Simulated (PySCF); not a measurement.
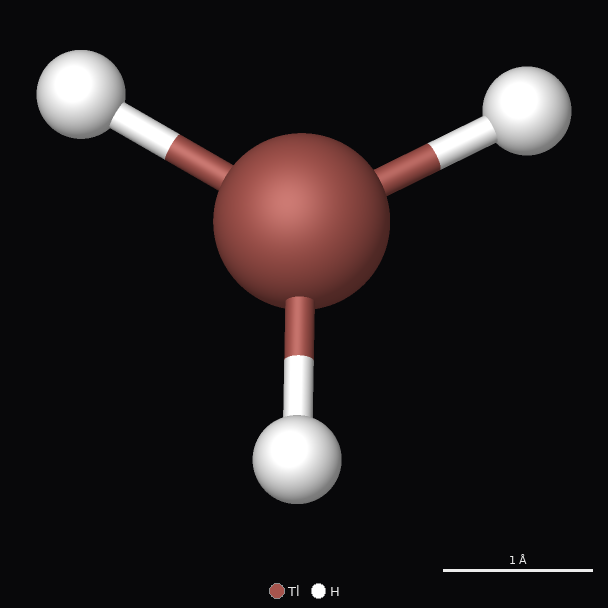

Ball-and-stick drawing of a structure.

Give the formula.

TlH₃, 4 atoms: 1 thallium and 3 hydrogen.

What is the point group of this geometry?

D3h.

More results for the same structure follow; atom numbers are the same in all pictures, views and colours differ. The geometry was computed by an optimisation with PBE0/x2c-TZVP (spin-free X2C).

Geometry

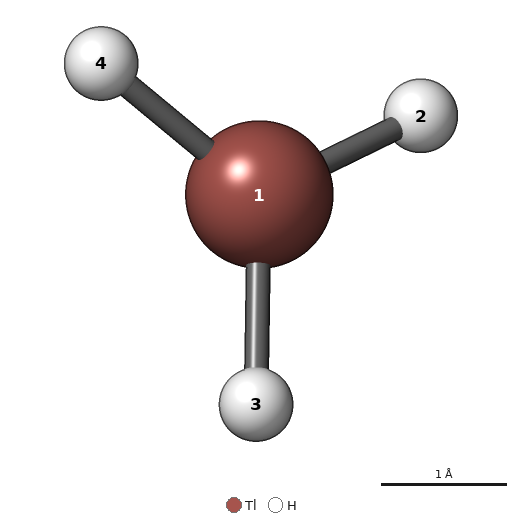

What is the geometry at Tl1?

Tl1 has 3 neighbours (H2 at 1.74, H3 at 1.74, H4 at 1.74 Å); the arrangement is trigonal planar.

Electronic properties

Level of theory: RKS-based PBE0, Tl x2c-TZVPall, H x2c-TZVPall; spin-free X2C-1e, Gaussian nucleus; density fitting (PySCF 2.14.0).

What does the calculation give?

- HOMO energy (Kohn–Sham orbital): −8.03 eV
- LUMO energy (Kohn–Sham orbital): −1.86 eV
- HOMO–LUMO gap: 6.17 eV
- mean static polarisability: 41.0 bohr³
- ideal-gas entropy at 298 K (rigid rotor, harmonic): 237.9 J/(mol K)
- harmonic zero-point energy: 42.4 kJ/mol

Charges

The questions are on atomic polar tensor charges. Method: RKS-based PBE0, Tl x2c-TZVPall, H x2c-TZVPall; spin-free X2C-1e, Gaussian nucleus; density fitting (PySCF 2.14.0).

Give the atomic polar tensor charges atom by atom.

| atom | value (e) |
| --- | --- |
| Tl1 | 0.95 |
| H2 | −0.32 |
| H3 | −0.32 |
| H4 | −0.32 |

Thermal motion

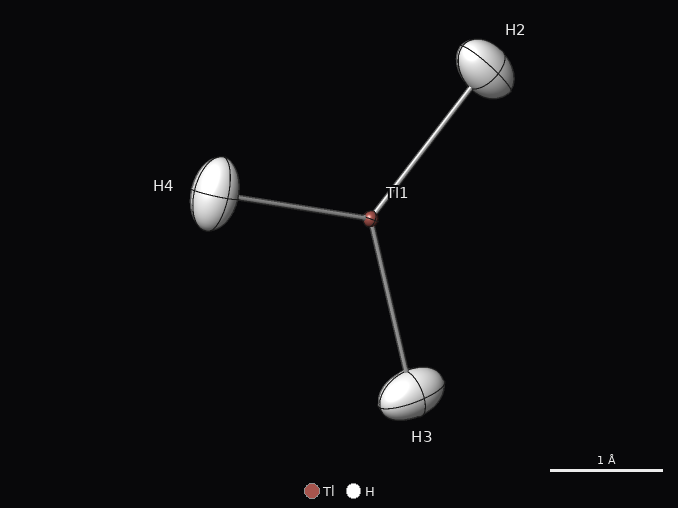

Displacement ellipsoids at the 50 % level, enlarged 1.5 times, from the internal vibrations of the free molecule (harmonic, no overall translation or rotation; no half-axis is drawn under 0.075 Å). Vibrations computed with RKS-based PBE0, Tl x2c-TZVPall, H x2c-TZVPall; spin-free X2C-1e, Gaussian nucleus; density fitting (PySCF 2.14.0). Temperature: 100 K.

List U_eq and the three principal root-mean-square amplitudes for each kind of atom.

```csv
atom,U_eq (Å²),rms amplitudes (Å)
Tl1,< 0.00001,"0.001, 0.001, 0.001"
"H2, H3, H4",0.0132,"0.091, 0.097, 0.148"
```

Timing: the PySCF run behind this (4 atoms in its input) took 57 s on 4 threads (processor not recorded).
